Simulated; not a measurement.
# BF2H3O4Si: what the fields show

Input file:

```
crystal:
  periodic: [false, false, false]
  atoms:
    - {symbol: B, position_ang: [-0.401088, 1.376497, -1.325572]}
    - {symbol: F, position_ang: [-0.082304, 2.350483, -0.468209]}
    - {symbol: F, position_ang: [-0.800016, 1.742727, -2.526974]}
    - {symbol: O, position_ang: [0.707473, -2.116870, 0.168797]}
    - {symbol: O, position_ang: [1.254548, 0.323447, 1.190967]}
    - {symbol: O, position_ang: [-1.205905, -0.760563, 1.420614]}
    - {symbol: O, position_ang: [-0.311991, 0.089019, -0.981729]}
    - {symbol: Si, position_ang: [0.124468, -0.622574, 0.480330]}
    - {symbol: H, position_ang: [1.481825, -2.194976, -0.394796]}
    - {symbol: H, position_ang: [1.079064, 1.270522, 1.193387]}
    - {symbol: H, position_ang: [-1.780772, -1.514811, 1.263785]}
basis:
  gaussian:
    orbitals: def2-SVPD
total_charge: 0
hamiltonian:
  xc: pbe0
output: {forces: true, orbitals: {seedname: orbitals}}
```

Command:

```sh
dft run input.yaml --threads 2 --pin off --max-ram 6090MiB --events-out events.jsonl --progress --plain --runs-dir runs
```

Geometry: PBE0-D4/def2-SVP.

Computed with an electronic-structure code, isolated molecule in a Gaussian basis; Kohn-Sham density functional theory, functional PBE0.

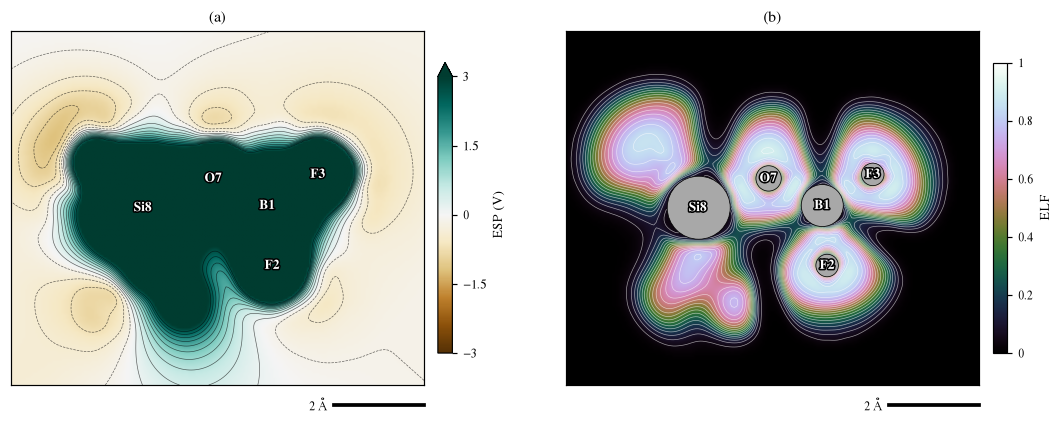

Figure 1. (a) electrostatic potential; (b) ELF on the plane of atoms F3, B1 and O7. Grey discs cover the atomic cores in the ELF map.

**Read the bonding off the picture.**

Atoms in the plane: B, F, O and Si.
B–F (1.32 Å): the ELF peaks at about 0.85 between the atoms (a shared but strongly polarised pair).
B–O (1.34 Å): the ELF peaks at about 0.90 between the atoms; a polar covalent bond.
Si–O (1.68 Å): the ELF peaks at about 0.90 between the atoms, as expected for a polar covalent bond.
The ELF also peaks beside F2, F3, O7 and O4, away from the bonds: lone-pair regions.
In this plane, outside the dense part of the molecule, the potential is most negative (−1.2 V) near O4, which lies off the plane.

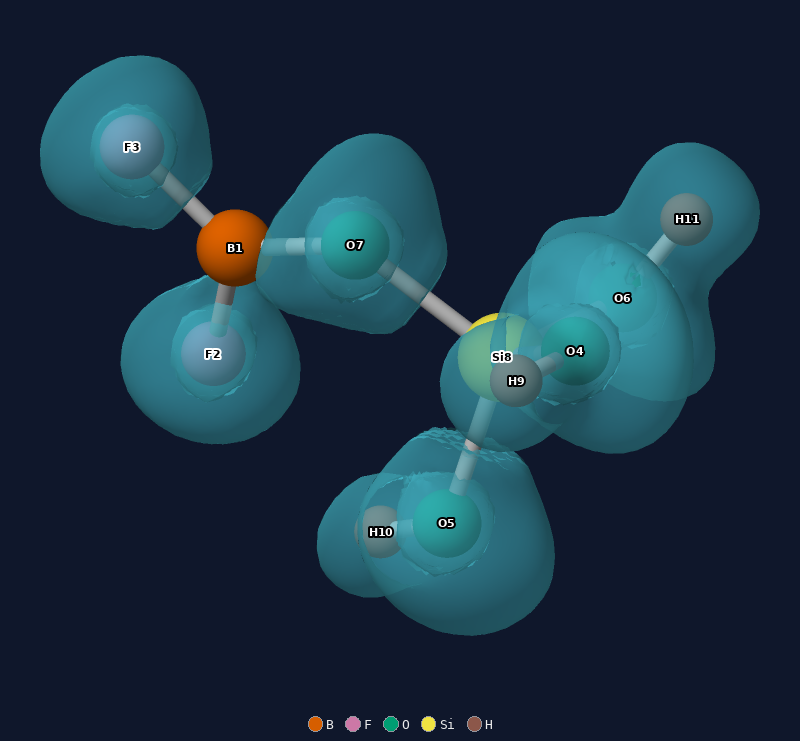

Figure 2. Isosurface of the electron localisation function at 0.75 (cyan), seen at a tilt. Core shells and regions of very low density are left out.

**Describe the localisation domains.**

The surface consists of two regions on F in which the atom's valence shell and bonds are merged, one region on O in which the atom's valence shell and bonds are merged and three joined regions spread over several atoms (H, O), in which their bonds and any lone pairs are merged.

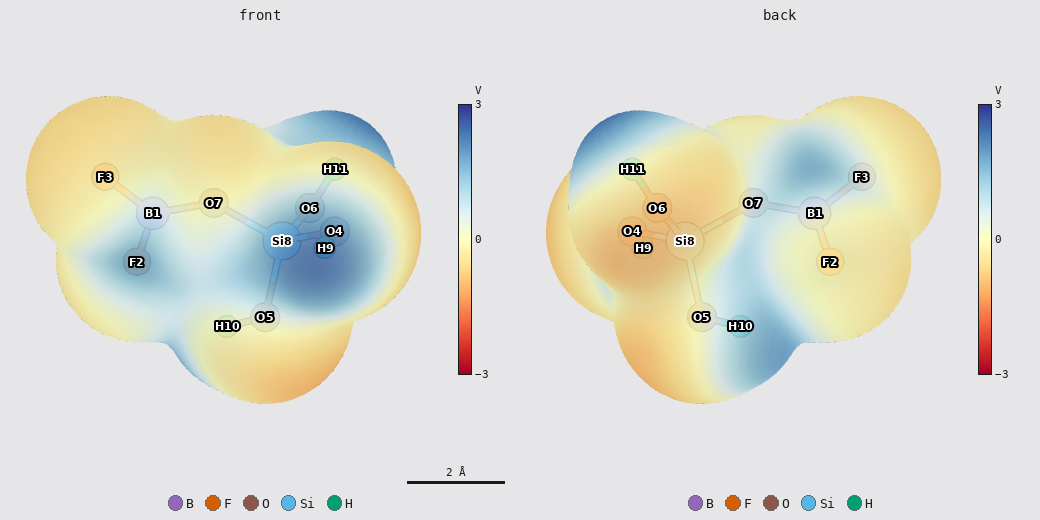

Figure 3. The molecular electrostatic potential painted on the density surface at 0.001 e/bohr³, seen from the front and from behind; red is negative and blue positive.

**Which sites attract a positive test charge, and which a negative one?**

A positive charge is drawn to the negative regions and a negative charge to the positive ones. The most negative region (about −1.0 V, or −23 kcal/mol for a unit charge) lies over O5 and O6, the most positive (about +2.3 V, or +53 kcal/mol for a unit charge) over H9 and H11.

**What dipole moment does the calculation give?**

Its dipole moment is 1.03 D.

The run behind this (11 atoms in its input) took 7.5 s of wall time on 2 threads of virtual AMD Turin (Zen 5). The host was shared, so the time is rough. The program was a development build.
